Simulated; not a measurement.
# Tm3Ru: what a guessed cell relaxes into, part 2 of 4

The task: take a trial cell of Tm3Ru to zero force and stress.

DFT PBE, scalar-relativistic, plane waves, PAW; 4f electrons in the core of a trivalent norm-conserving potential. The steps go on from the part before.

### 3 Rough relaxation on the coarse mesh

Input file input.yaml:

```yaml
crystal:
  lattice:
    - [5.50720046, 0.0, 0.0]
    - [0.0, 5.50720046, 0.0]
    - [0.0, 0.0, 5.50720046]
  atoms:
    - { symbol: Tm, position: [0.25, 0.0, 0.5] }
    - { symbol: Tm, position: [0.5, 0.75, 0.0] }
    - { symbol: Tm, position: [0.75, 0.0, 0.5] }
    - { symbol: Tm, position: [0.5, 0.25, 0.0] }
    - { symbol: Tm, position: [0.0, 0.5, 0.75] }
    - { symbol: Tm, position: [0.0, 0.5, 0.25] }
    - { symbol: Ru, position: [0.0, 0.0, 0.0] }
    - { symbol: Ru, position: [0.5, 0.5, 0.5] }
basis:
  ecutwfc: 690
kpoints:
  mp_grid: { grid: [4, 4, 4] }
hamiltonian:
  xc: pbe
  pseudopotentials:
    kind: paw
    paw: { Tm: "pseudopotentials/pbe/nc/lanthanide_3plus/Tm.nc.paw" }
scf:
  occupations: { method: gaussian, width: 0.1 }
  lower_state_search: "off"
output:
  forces: true
  stress: true
  eigenvalues: true
relax:
  adjacent_minimum: "off"
  f_tol: 0.04
  max_steps: 70
  cell: { stress_tol: 0.4 }
```

Run with:

```bash
dft run input.yaml --threads 1 --pin off --max-ram 2560MiB --backend cpu --events-out ev --progress --plain --runs-dir out
```

Standard output:

```text
Warning: RAYON_NUM_THREADS=1 ignored (pool sized by the plan → 1); use --threads N
Tm: read from a norm-conserving record beside PAW files; such a site has no one-centre terms, and under a hybrid no exact exchange with its core (scaled_semilocal), whatever hamiltonian.pseudopotentials.frozen_core_exchange says
Engine: dft, aarch64-unknown-linux-gnu
Pseudopotentials: kind: paw
Pseudopotential: Tm, nc, valence charge 11, recommended cutoff 680.284656 eV (normal), <dir>
Pseudopotential: Ru, paw, valence charge 16, recommended cutoff 420 eV (normal), Ru.paw
Functional definition: PBE
  parameter kappa = 0.804
  parameter beta = 0.06672455060314922
  exchange = pbe_x(kappa = kappa, mu = beta*pi^2/3)
  correlation = pbe_c(beta = beta)
Crystal: 8 atoms, lattice volume = 167.029 Å³
Basis set: ecut = 690 eV, 6931 PW (Γ), exchange–correlation on 96×96×96 points (8 copies of the dense FFT grid, shifted against one another)
Bands: 59, of which v1, the nominal top of the filled ones, is band 49 counted from 1 (48 counted from 0)
Symmetry: 48 space group operations
Space group: Pm-3n (ITA 223), of the structure as read, at distance tolerance 5.5e-5 Å
k-points: 10 of 64
Non-local potential: Tm, projectors of the file, l = 0: 2, l = 1: 2, l = 2: 2, l = 3: 1
Non-local potential: Ru, projectors of the file, l = 0: 3, l = 1: 2, l = 2: 2, l = 3: 1
PAW form: soft (Blöchl's): semilocal exchange-correlation on the pseudo side does not see the compensation charge
PAW one-centre angular grid: Ru, 590 points (default); XC on 64 Gauss nodes
Initial density: superposition of atomic densities (chi_scale 0.1, normalization cell, long waves kept (reshape's long-wave potential 0.00 eV rms))
Initial wavefunctions: pseudopotential atomic-orbital guess
Functional: x = pbe(κ = 0.804, μ = 0.2195149727645171), c = pbe(β = 0.06672455060314922)
SCF iter   1: F=—  HF=-19269.753821 eV  |F-HF|=—  |Δ(HF+E_count)|=         —  Δρ=2.72e-1  dr2=2.90e2  ethr=3.10e-3  ⟨swp⟩=5.9  Hψ=1987  notcnv=0
preconditioner: auto → Kerker (q_TF=auto, 2.496 Å⁻¹)  [metal: Δε(μ)=0.017 eV  Ē_g=3.124 eV  σ=0.100 eV  W_gap=0.10  n_scr=32 (ndim 8)  ℏωp=16.8 eV  f_vac=0.000  D(μ)=5.34/eV (n_scr^D=32)]
SCF iter   2: F=—  HF=-19242.847639 eV  |F-HF|=—  |Δ(HF+E_count)|=    2.69e1  Δρ=2.25e-2  dr2=8.46e-1  ethr=3.10e-3  ⟨swp⟩=4.4  Hψ=1533  notcnv=0  defer=24
SCF iter   3: F=—  HF=-19243.012778 eV  |F-HF|=—  |Δ(HF+E_count)|=   1.65e-1  Δρ=1.41e-2  dr2=3.11e-1  ethr=8.63e-4  ⟨swp⟩=1.6  Hψ=680  notcnv=0  defer=22
SCF iter   4: F=—  HF=-19243.065388 eV  |F-HF|=—  |Δ(HF+E_count)|=   5.26e-2  Δρ=3.73e-3  dr2=3.95e-2  ethr=3.17e-4  ⟨swp⟩=2.0  Hψ=1130  notcnv=0  defer=22
SCF iter   5: F=—  HF=-19243.064126 eV  |F-HF|=—  |Δ(HF+E_count)|=   1.26e-3  Δρ=1.21e-3  dr2=3.58e-3  ethr=4.03e-5  ⟨swp⟩=2.0  Hψ=698  notcnv=0  defer=22
SCF iter   6: F=—  HF=-19243.063738 eV  |F-HF|=—  |Δ(HF+E_count)|=   3.88e-4  Δρ=1.74e-4  dr2=8.12e-5  ethr=3.65e-6  ⟨swp⟩=2.0  Hψ=668  notcnv=0  defer=22
SCF iter   7: F=—  HF=-19243.064123 eV  |F-HF|=—  |Δ(HF+E_count)|=   3.85e-4  Δρ=4.59e-5  dr2=5.79e-6  ethr=8.28e-8  ⟨swp⟩=2.0  Hψ=1035  notcnv=0  defer=25
SCF iter   8: F=-19243.064123 eV  HF=-19243.064123 eV  |F-HF|=1.15e-8  |Δ(HF+E_count)|=   8.04e-8  Δρ=7.53e-6  dr2=6.58e-8  ethr=1.02e-10  ⟨swp⟩=11.4  Hψ=2923  notcnv=0
the search or the solves at the SCF's close seem to have found levels that the self-consistency loop had missed (the run counts 1). By its estimate they hold under 1e-12 electrons; where the run keeps them, the occupations were computed again with them
SCF 1 converged in 8 iterations: F = -19243.064123 eV  dr2 = 6.58e-8
relax step   1: F+E_penalty+E_count = -19243.06412259 eV  Δ(F+E_penalty+E_count) = +0.000e0 eV  max|allowed force component| = 5.060e-19 eV/Å  Δτ_max = 0.0000 Å  P = +9.064 GPa  Ω = 167.029 Å³  (8 SCF iters, dr2 threshold 1.00e-7 eV, accepted)
Crystal: 8 atoms, lattice volume = 192.668 Å³
Basis set: ecut = 690 eV, 8025 PW (Γ), exchange–correlation on 96×96×96 points (8 copies of the dense FFT grid, shifted against one another)
Initial density: handed on by an earlier stage of this run
Initial wavefunctions: those handed on with the density
SCF iter   1: F=—  HF=-19244.293809 eV  |F-HF|=—  |Δ(HF+E_count)|=         —  Δρ=4.57e-2  dr2=9.65e0  ethr=3.10e-3  ⟨swp⟩=8.0  Hψ=2323  notcnv=0
preconditioner: auto → Kerker (q_TF=auto, 2.438 Å⁻¹)  [metal: Δε(μ)=0.053 eV  Ē_g=2.934 eV  σ=0.100 eV  W_gap=0.29  n_scr=56 (ndim 8)  ℏωp=15.6 eV  f_vac=0.000  D(μ)=12.59/eV (n_scr^D=122)]
SCF iter   2: F=—  HF=-19243.476002 eV  |F-HF|=—  |Δ(HF+E_count)|=   8.18e-1  Δρ=9.45e-3  dr2=4.57e-1  ethr=3.10e-3  ⟨swp⟩=2.0  Hψ=820  notcnv=0  defer=22
SCF iter   3: F=—  HF=-19243.438738 eV  |F-HF|=—  |Δ(HF+E_count)|=   3.73e-2  Δρ=3.12e-3  dr2=1.08e-2  ethr=4.67e-4  ⟨swp⟩=2.0  Hψ=654  notcnv=0  defer=22
SCF iter   4: F=—  HF=-19243.438590 eV  |F-HF|=—  |Δ(HF+E_count)|=   1.47e-4  Δρ=9.25e-4  dr2=3.85e-3  ethr=1.10e-5  ⟨swp⟩=2.0  Hψ=1063  notcnv=0  defer=22
SCF iter   5: F=—  HF=-19243.438482 eV  |F-HF|=—  |Δ(HF+E_count)|=   1.08e-4  Δρ=4.18e-4  dr2=9.16e-4  ethr=3.93e-6  ⟨swp⟩=2.0  Hψ=703  notcnv=0  defer=22
SCF iter   6: F=—  HF=-19243.438402 eV  |F-HF|=—  |Δ(HF+E_count)|=   8.07e-5  Δρ=6.95e-5  dr2=2.37e-5  ethr=9.34e-7  ⟨swp⟩=2.0  Hψ=619  notcnv=0  defer=22
SCF iter   7: F=—  HF=-19243.438799 eV  |F-HF|=—  |Δ(HF+E_count)|=   3.97e-4  Δρ=1.78e-5  dr2=1.74e-6  ethr=2.42e-8  ⟨swp⟩=1.7  Hψ=614  notcnv=0  defer=22
SCF iter   8: F=-19243.438799 eV  HF=-19243.438799 eV  |F-HF|=5.10e-8  |Δ(HF+E_count)|=   1.06e-7  Δρ=3.38e-6  dr2=5.54e-8  ethr=8.16e-10  ⟨swp⟩=9.4  Hψ=2305  notcnv=0
SCF 2 converged in 8 iterations: F = -19243.438799 eV  dr2 = 5.54e-8
relax step   2: F+E_penalty+E_count = -19243.43879876 eV  Δ(F+E_penalty+E_count) = -3.747e-1 eV  max|allowed force component| = 3.506e-18 eV/Å  Δτ_max = 0.0000 Å  P = -2.659 GPa  Ω = 192.668 Å³  energy of the carried Pulay correction = -5.384e-2 eV  (8 SCF iters, dr2 threshold 8.00e-7 eV, accepted)
Crystal: 8 atoms, lattice volume = 186.187 Å³
Basis set: ecut = 690 eV, 7689 PW (Γ), exchange–correlation on 96×96×96 points (8 copies of the dense FFT grid, shifted against one another)
iter 1 solved again at ethr=6.61e-4 eV; its pass at ethr=3.10e-3 eV (dr2=6.48e-1 eV) is discarded
SCF iter   1: F=—  HF=-19243.556794 eV  |F-HF|=—  |Δ(HF+E_count)|=         —  Δρ=1.16e-2  dr2=6.07e-1  ethr=6.61e-4  ⟨swp⟩=1.0  Hψ=2553  notcnv=0
preconditioner: auto → Kerker (q_TF=auto, 2.452 Å⁻¹)  [metal: Δε(μ)=0.025 eV  Ē_g=2.712 eV  σ=0.100 eV  W_gap=0.14  n_scr=32 (ndim 8)  ℏωp=15.9 eV  f_vac=0.000  D(μ)=15.64/eV (n_scr^D=178)]
SCF iter   2: F=—  HF=-19243.514411 eV  |F-HF|=—  |Δ(HF+E_count)|=   4.24e-2  Δρ=3.14e-3  dr2=4.62e-2  ethr=6.19e-4  ⟨swp⟩=1.9  Hψ=607  notcnv=0
SCF iter   3: F=—  HF=-19243.511295 eV  |F-HF|=—  |Δ(HF+E_count)|=   3.12e-3  Δρ=5.95e-4  dr2=4.31e-4  ethr=4.72e-5  ⟨swp⟩=2.0  Hψ=657  notcnv=0
SCF iter   4: F=—  HF=-19243.511789 eV  |F-HF|=—  |Δ(HF+E_count)|=   4.94e-4  Δρ=9.63e-5  dr2=1.15e-5  ethr=4.40e-7  ⟨swp⟩=2.0  Hψ=1088  notcnv=0
SCF iter   5: F=—  HF=-19243.511791 eV  |F-HF|=—  |Δ(HF+E_count)|=   2.47e-6  Δρ=4.12e-5  dr2=3.91e-6  ethr=1.17e-8  ⟨swp⟩=2.0  Hψ=1066  notcnv=0
SCF iter   6: F=-19243.511791 eV  HF=-19243.511791 eV  |F-HF|=1.45e-8  |Δ(HF+E_count)|=   9.30e-8  Δρ=1.36e-5  dr2=3.04e-7  ethr=8.16e-10  ⟨swp⟩=4.6  Hψ=2290  notcnv=0
SCF 3 converged in 6 iterations: F = -19243.511791 eV  dr2 = 3.04e-7
relax step   3: F+E_penalty+E_count = -19243.51179129 eV  Δ(F+E_penalty+E_count) = -7.299e-2 eV  max|allowed force component| = 3.903e-18 eV/Å  Δτ_max = 0.0000 Å  P = -0.262 GPa  Ω = 186.187 Å³  energy of the carried Pulay correction = -4.096e-2 eV  (6 SCF iters, dr2 threshold 8.00e-7 eV, accepted)
Basis set: ecut = 690 eV, 7689 PW (Γ), exchange–correlation on 100×100×100 points (8 copies of the dense FFT grid, shifted against one another)
Initial wavefunctions: pseudopotential atomic-orbital guess (no wavefunctions were taken with the density)
iter 1 solved again at ethr=6.05e-7 eV; its pass at ethr=3.10e-3 eV (dr2=5.93e-4 eV) is discarded
SCF iter   1: F=—  HF=-19243.581178 eV  |F-HF|=—  |Δ(HF+E_count)|=         —  Δρ=7.01e-4  dr2=5.43e-5  ethr=6.05e-7  ⟨swp⟩=3.0  Hψ=3395  notcnv=0
preconditioner: auto → Kerker (q_TF=auto, 2.452 Å⁻¹)  [metal: Δε(μ)=0.013 eV  Ē_g=2.758 eV  σ=0.100 eV  W_gap=0.07  n_scr=32 (ndim 8)  ℏωp=15.9 eV  f_vac=0.000  D(μ)=14.55/eV (n_scr^D=170)]
SCF iter   2: F=—  HF=-19243.581598 eV  |F-HF|=—  |Δ(HF+E_count)|=   4.20e-4  Δρ=3.66e-4  dr2=1.50e-5  ethr=5.54e-8  ⟨swp⟩=2.8  Hψ=1075  notcnv=0
SCF iter   3: F=—  HF=-19243.581755 eV  |F-HF|=—  |Δ(HF+E_count)|=   1.57e-4  Δρ=6.54e-6  dr2=4.04e-8  ethr=1.53e-8  ⟨swp⟩=2.1  Hψ=949  notcnv=0
SCF iter   4: F=—  HF=-19243.581016 eV  |F-HF|=—  |Δ(HF+E_count)|=   7.40e-4  Δρ=1.87e-6  dr2=6.60e-9  ethr=4.13e-11  ⟨swp⟩=2.0  Hψ=1074  notcnv=0
iter 5 did not close the SCF: its close was put off for the readings that it lacked (scf_convergence_deferred on its scf_iter line)
SCF iter   5: F=-19243.581016 eV  HF=-19243.581016 eV  |F-HF|=1.82e-11  |Δ(HF+E_count)|=  3.57e-10  Δρ=5.23e-7  dr2=2.29e-10  ethr=6.73e-12  ⟨swp⟩=2.2  Hψ=826  notcnv=0
SCF iter   6: F=-19243.581016 eV  HF=-19243.581016 eV  |F-HF|=6.18e-11  |Δ(HF+E_count)|=  1.82e-11  Δρ=1.59e-7  dr2=7.81e-11  ethr=1.00e-12  ⟨swp⟩=2.4  Hψ=1752  notcnv=0
SCF 4 converged in 6 iterations: F = -19243.581016 eV  dr2 = 7.81e-11
relax step   4: F+E_penalty+E_count = -19243.58101562 eV  Δ(F+E_penalty+E_count) = -6.922e-2 eV  max|allowed force component| = 3.343e-18 eV/Å  Δτ_max = 0.0000 Å  P = +0.251 GPa  Ω = 186.187 Å³  stress off target by 2.51e-1 GPa  SCF on the basis re-selected at this cell (its energy is not comparable with the rows above)  (6 SCF iters)
basis re-selected at this cell: Δ(F+E_penalty+E_count) = -6.922e-2 eV, ΔP = +0.514 GPa vs the last step (what re-selecting the basis moved, of the pressure what is left beyond the Pulay correction that the steps carried, after the strain that the cell walked since its last selection, with what the two solves' SCF thresholds leave and, on support functions, any second-order correction that the steps lacked; it is no measure of the basis error at this ecutwfc). The dense FFT grid was sized anew with the basis: this SCF ran on 50×50×50 points, the steps before it on 48×48×48, so part of this shift can come from that change (see relax.cell in the input reference). This SCF's stress stands 2.51e-1 GPa from its target on what of the cell is left free (relax.cell.stress_tol is 4.00e-1 GPa) and its largest allowed force component is 3.34e-18 eV/Å (relax.f_tol is 4.00e-2 eV/Å): within both
SCF converged after 6 iterations
Free energy (F): -19243.581016 eV
Harris-Foulkes:  -19243.581016 eV  (|F-HF|=6.18e-11)
Internal energy: -19243.508285 eV  (E = F + TS)
E sigma→0 (E₀):  -19243.544650 eV
Entropy (-TS):   -0.072730 eV (-9.091 meV/atom)
Fermi energy:    13.239783 eV
--- Per-component energies (eV) ---
  E_band       = -1078.484882
  E_kinetic    = 2913.892782
  E_local      = -6954.465852  (includes V_loc(G=0)·N_el)
  E_nonlocal   = 582.121761
  E_hartree    = 2286.034033
  E_xc         = -2285.841141
  E_vxc        = -1746.148175  (∫ρ·V_xc dr)
  E_paw        = -6922.862246  (= ΣΔE_a)
  E_vpaw       = -445.954136  (= ΣTr[D̂ρ^β])
  E_aug_tail   = 0.000083  (compensation charges beyond the density's cutoff)
  E_ewald      = -8862.387704
  E_smearing   = -0.072730  (= −TS)
  E_closure    = -0.000000  (closes the sum)
  Σ components = -19243.581016   (vs F -19243.581016, Δ=0.00e0)
--- Forces (eV/Å), atoms counted from 1 ---
  atom   1  Tm     0.00000000     0.00000000    -0.00000000
  atom   2  Tm    -0.00000000     0.00000000    -0.00000000
  atom   3  Tm    -0.00000000    -0.00000000     0.00000000
  atom   4  Tm     0.00000000    -0.00000000     0.00000000
  atom   5  Tm     0.00000000     0.00000000    -0.00000000
  atom   6  Tm     0.00000000    -0.00000000     0.00000000
  atom   7  Ru    -0.00000000     0.00000000     0.00000000
  atom   8  Ru    -0.00000000     0.00000000     0.00000000
  max |Σ_I F_I| component: 1.01e-18 eV/Å
--- Stress (GPa, compression-positive) ---
        0.251494      -0.000000       0.000000
       -0.000000       0.251494       0.000000
        0.000000       0.000000       0.251494
  P = ⅓ Tr σ = 0.2515 GPa (2.515 kbar)
--- Band table (eV; the first three rows and the last of 10) ---
  k-point 0: bands = ["-58.5080", "-58.5080", "-39.0352", "-38.9976", "-38.9976", "-38.8607", "-38.8607", "-38.8607", "-28.5003", "-28.5003", "-28.5003", "-28.5000", "-28.5000", "-28.5000", "-12.8958", "-12.8958", "-12.7410", "-12.0277", "-12.0277", "-12.0277", "-11.6744", "-11.6744", "-11.6744", "-11.6524", "-11.6524", "-11.6524", "-11.5639", "-11.5639", "-11.5639", "-11.1613", "-11.1613", "-11.1613", "7.2390", "10.3479", "10.3479", "10.9896", "11.5992", "11.5992", "11.5992", "11.8808", "11.8808", "11.8808", "11.9910", "11.9910", "12.3670", "12.3670", "12.3670", "12.9270", "12.9862", "12.9862", "12.9862", "13.0098", "13.0098", "13.0098", "13.6718", "13.6718", "13.7567", "15.1810", "15.1810"]
  k-point 1: bands = ["-58.5080", "-58.5080", "-39.0262", "-39.0017", "-38.9814", "-38.8825", "-38.8607", "-38.8607", "-28.5003", "-28.5003", "-28.5001", "-28.5001", "-28.5000", "-28.4998", "-12.8851", "-12.8359", "-12.5997", "-12.0221", "-12.0221", "-11.9690", "-11.7177", "-11.7177", "-11.7073", "-11.6584", "-11.5984", "-11.5984", "-11.5803", "-11.5793", "-11.5793", "-11.4340", "-11.1622", "-11.1622", "7.6774", "10.0057", "10.5089", "10.6624", "11.2689", "11.2689", "11.5984", "11.6509", "11.8873", "12.0303", "12.0303", "12.1244", "12.3668", "12.3668", "12.4805", "12.5891", "12.9945", "12.9945", "13.0338", "13.3683", "13.5730", "13.5730", "13.7659", "14.0658", "14.2556", "15.1007", "15.4195"]
  k-point 2: bands = ["-58.5080", "-58.5080", "-39.0124", "-39.0124", "-38.9339", "-38.9339", "-38.8607", "-38.8607", "-28.5003", "-28.5003", "-28.5001", "-28.5001", "-28.4997", "-28.4997", "-12.8573", "-12.8573", "-12.0527", "-12.0527", "-12.0172", "-12.0172", "-11.8335", "-11.8335", "-11.7301", "-11.7301", "-11.6195", "-11.6195", "-11.6068", "-11.6068", "-11.5624", "-11.5624", "-11.1631", "-11.1631", "8.8044", "8.8044", "10.5338", "10.5338", "11.0965", "11.0965", "11.7175", "11.7175", "11.8206", "11.8206", "11.8466", "11.8466", "12.4866", "12.4866", "12.7905", "12.7905", "12.9506", "12.9506", "13.4134", "13.4134", "14.1055", "14.1055", "14.2355", "14.2355", "15.1294", "15.1294", "15.2938"]
  k-point 9: bands = ["-58.5080", "-58.5080", "-38.9361", "-38.9361", "-38.9361", "-38.9361", "-38.9361", "-38.9361", "-28.4998", "-28.4998", "-28.4998", "-28.4998", "-28.4998", "-28.4998", "-12.0888", "-12.0888", "-12.0888", "-12.0888", "-12.0888", "-12.0888", "-11.9534", "-11.9534", "-11.6972", "-11.6972", "-11.6972", "-11.6972", "-11.6972", "-11.6972", "-11.6213", "-11.6213", "-11.6213", "-11.6213", "10.6136", "10.6136", "10.6136", "10.6136", "10.6136", "10.6136", "11.0465", "11.0465", "11.6564", "11.6564", "11.6564", "11.6564", "12.8556", "12.8556", "12.8556", "12.8556", "12.8556", "12.8556", "13.9739", "13.9739", "13.9739", "13.9739", "13.9739", "13.9739", "16.0776", "16.0776", "16.0776"]
--- Relaxed structure (3 steps of the walk, 3 accepted, 1 SCFs on fresh bases) ---
  F+E_penalty+E_count = -19243.58101562 eV   max|allowed force component| = 3.343e-18 eV/Å   (the final SCF, on the basis selected at the relaxed cell)
  cell:  # Å, volume = 186.1873 Å³
    - [5.710182682307537, -2.3111159332646834e-33, 5.135813185032629e-34]
    - [-2.4395112628904986e-33, 5.710182682307537, 2.5679065925163143e-34]
    - [0.0, 2.5679065925163143e-34, 5.710182682307537]
  atoms:
    - { symbol: Tm, position: [0.25, 2.499888997472705e-35, 0.5] }
    - { symbol: Tm, position: [0.5, 0.75, -1.7427504855332274e-34] }
    - { symbol: Tm, position: [0.75, 3.972956557914275e-34, 0.5] }
    - { symbol: Tm, position: [0.5, 0.25, 1.0549394963378678e-34] }
    - { symbol: Tm, position: [5.813935263788764e-35, 0.5, 0.75] }
    - { symbol: Tm, position: [-2.216296455492218e-34, 0.5, 0.25] }
    - { symbol: Ru, position: [-1.7508685790729482e-34, -3.491192885905873e-34, -1.2764688218880446e-34] }
    - { symbol: Ru, position: [0.5, 0.5, 0.5] }
```

Wall time 54 s (1 thread of Arm Neoverse V1, shared host); peak memory 0.56 GiB.

Step by step:

```csv
step,energy from step 1 (eV/cell),largest force component (eV/Å),pressure (GPa),volume (Å³)
1,0.0000,0.0000,9.06,167.03
2,-0.3747,0.0000,-2.66,192.67
3,-0.4477,0.0000,-0.26,186.19
4,-0.5169,0.0000,0.25,186.19
```

Step 1 is the start. Step 4 repeats the geometry before it on a plane-wave basis chosen anew for that cell, so its energy need not be comparable with the rows above.

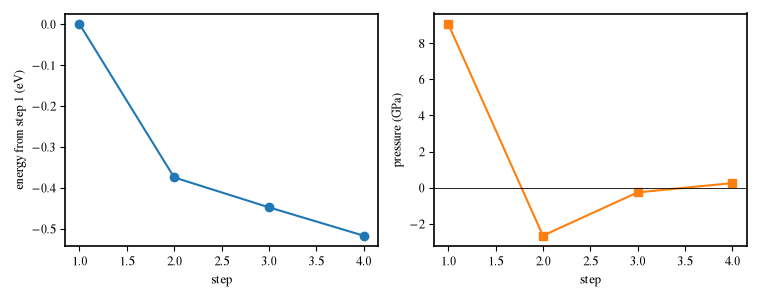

Energy and pressure along the relaxation.

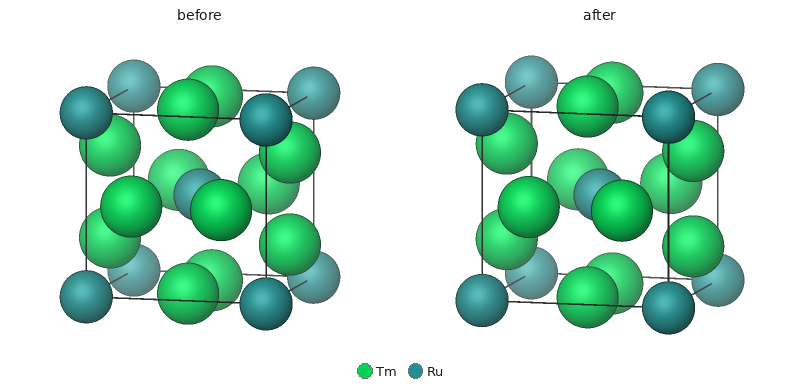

The structure before (left) and after (right) the relaxation, drawn at the same scale.

|  | before | after | change |
| --- | --- | --- | --- |
| a (Å) | 5.507 | 5.710 | +3.7 % |
| b (Å) | 5.507 | 5.710 | +3.7 % |
| c (Å) | 5.507 | 5.710 | +3.7 % |
| volume (Å³/atom) | 20.88 | 23.27 | +11.5 % |
| shortest distance (Å) | 2.754 | 2.855 | +3.7 % |
| space group (0.01 Å) | Pm-3n | Pm-3n | same |

Forces and stress were held to the start's 48 operations: a distortion of lower symmetry was not tested.

### 4 Spin check on a coarse mesh

Edit input.yaml of step 3 so:

```diff
@@ -2,5 +2,5 @@
   lattice:
-    - [5.50720046, 0.0, 0.0]
-    - [0.0, 5.50720046, 0.0]
-    - [0.0, 0.0, 5.50720046]
+    - [5.7101826823, 0.0, 0.0]
+    - [0.0, 5.7101826823, 0.0]
+    - [0.0, 0.0, 5.7101826823]
   atoms:
@@ -12,4 +12,4 @@
     - { symbol: Tm, position: [0.0, 0.5, 0.25] }
-    - { symbol: Ru, position: [0.0, 0.0, 0.0] }
-    - { symbol: Ru, position: [0.5, 0.5, 0.5] }
+    - { symbol: Ru, position: [0.0, 0.0, 0.0], spin: 1.0 }
+    - { symbol: Ru, position: [0.5, 0.5, 0.5], spin: 1.0 }
 basis:
@@ -30,6 +30,4 @@
   eigenvalues: true
-relax:
-  adjacent_minimum: "off"
-  f_tol: 0.04
-  max_steps: 70
-  cell: { stress_tol: 0.4 }
+  populations: true
+magnetization:
+  spin_polarized: true
```

Run with:

```bash
dft run input.yaml --threads 1 --pin off --max-ram 2560MiB --backend cpu --events-out ev --progress --plain --runs-dir out
```

Standard output (excerpt; [...] marks lines left out):

```text
[...]
SCF converged after 22 iterations
Magnetization: 0.2448 μB (49.1224 up, 48.8776 down)
Absolute magnetization: 0.2448 μB (∫|ρ↑−ρ↓|, with the PAW one-centre terms)
Spin contamination: 0.0017 ħ² per cell (⟨S²⟩ above its minimum at these occupations)
[...]
Free energy (F): -19243.581022 eV
[...]
E sigma→0 (E₀):  -19243.545013 eV
Entropy (-TS):   -0.072018 eV (-9.002 meV/atom)
Fermi energy:    13.239792 eV
[...]
  P = ⅓ Tr σ = 0.2532 GPa (2.532 kbar)
--- Band table (eV; the first three rows and the last of 20) ---
[...]
--- Löwdin populations: 8 sites ---
  site symbol       q [e]    m [muB]
     0     Tm     10.9068     0.0352
     1     Tm     10.9068     0.0352
     2     Tm     10.9068     0.0352
     3     Tm     10.9068     0.0352
     4     Tm     10.9068     0.0352
     5     Tm     10.9068     0.0352
     6     Ru     16.1113     0.0128
     7     Ru     16.1113     0.0128
  spilling = 0.003437 (of n_electrons = 98.000000)
```

Run time: 1.7 min. Hardware: 1 thread of Arm Neoverse V1, shared host; peak memory 0.77 GiB.

By site:

```csv
atom,moment in the atom's sphere (μB),Löwdin electrons
Tm1,0.01,10.91
Tm2,0.01,10.91
Tm3,0.01,10.91
Tm4,0.01,10.91
Tm5,0.01,10.91
Tm6,0.01,10.91
Ru7,0.01,16.11
Ru8,0.01,16.11
```

The Löwdin counts miss 0.34 of the 98 electrons, which the atomic orbitals do not span, so they are no charges.

The same cell is solved with trial moments on Ru. The largest site moment that stays is 0.01 μB and the cell's total 0.24 μB. The workflow keeps spin only above 0.25 μB on a site, so the next run goes without spin.

(Continued in part 3 of 4.)
